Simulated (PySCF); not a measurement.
```xyz
13
charge 1, multiplicity 1
C     1.1862   -1.0524    0.3918
C    -0.2232   -0.5871    0.3603
O    -0.9463   -0.6841    1.4296
C    -2.2986   -0.2569    1.1301
C    -2.2386    0.1714   -0.3694
O    -0.8329   -0.2124   -0.6822
H     1.6366   -0.8259    1.3699
H     1.3243   -2.0981    0.2181
H     1.7223   -0.6454   -0.5162
H    -3.0064   -1.0265    1.2349
H    -2.6531    0.5601    1.7743
H    -2.9347   -0.3953   -0.9298
H    -2.4314    1.2045   -0.4817
```

Geometry: a frame of a GFN2-xTB molecular-dynamics simulation, not a minimum.

Work out the structure from the coordinates.

It has 13 atoms: 4 carbon, 7 hydrogen and 2 oxygen (C4H7O2(+)). Its SMILES string is `C[C+]1OCCO1`. Independent rings (smallest set): 1 of 5 members. Among its groups: ether. Coordination: 3 C tetrahedral; 1 C trigonal planar; 2 O bent.

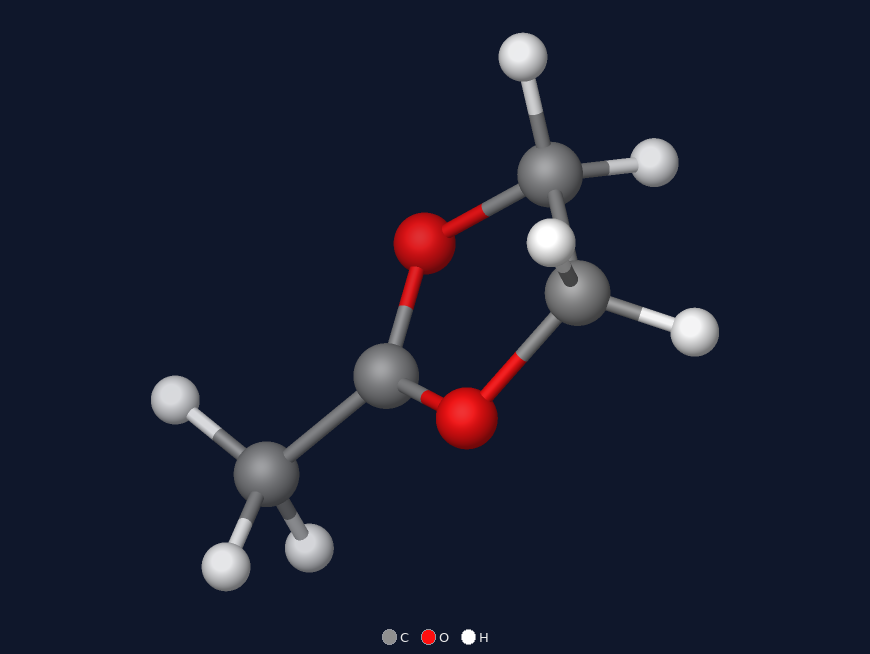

Time and hardware: the TDDFT PBE0/def2-SVPD run behind this (13 atoms in its input) took 11 s (wall time) on one thread of AMD EPYC 9R14, with a peak memory of 0.76 GiB. The host was shared, so the time is rough.
